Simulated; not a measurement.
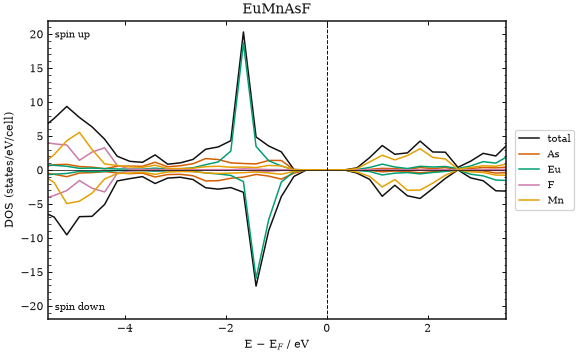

Density of states. Energies are counted from the Fermi level. The partial curves are projected on Löwdin-orthogonalised atomic shells. Spin-down states are drawn negative.

Calculation on EuMnAsF, space group P1, 8 atoms in the cell, a distorted cell.

DFT with PBE, PAW plane waves, Ueff = 5.94 eV on Eu f; Ueff = 2.75 eV on Mn d, spin-polarised, 5×5×2 k mesh, 420 eV cutoff.

**Metal or insulator, going by the density of states?**

There is a gap; over the k points computed it is 1.08 eV.

**What is the character of the states on either side of the gap?**

By projected weight, the top eV of the valence band is Eu (75 %) and As (15 %); the bottom eV of the conduction band is Mn (70 %) and Eu (20 %).

The atoms aren't at rest in this cell (largest force 2.6 eV/Å), so the relaxed material can differ. The cell is at 5 GPa in this functional. Spin-orbit coupling is left out, which matters for Eu.

The run behind this (8 atoms in its input) took 2.6 min on one thread (processor not recorded). Command: `dft run input.yaml --threads 1 --pin off --max-ram 2560MiB --backend cpu --events-out ev --progress --plain --runs-dir out`. The program was a development build.
